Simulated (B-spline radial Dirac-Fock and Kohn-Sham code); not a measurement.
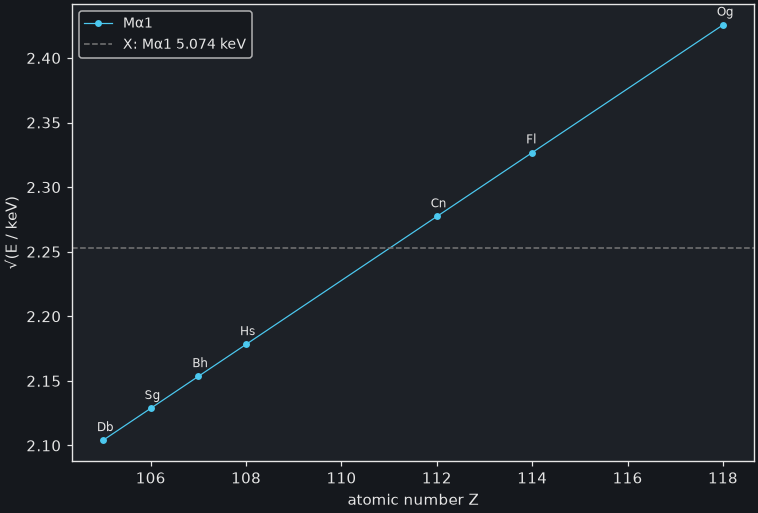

A Moseley plot: square roots of X-ray line energies of free neutral atoms against atomic number. Method: Dirac–Fock ΔSCF (average of configuration, Fermi nucleus, Breit and QED terms, no correlation) (computed with a B-spline radial code).

The dashed line marks the Mα1 energy of an element X that is left out of the plot. Which element is it?

Answer. Roentgenium, Z = 111: Mα1 = 5.074 keV falls between Hs (4.745 keV) and Cn (5.186 keV), and √E is nearly linear in Z.
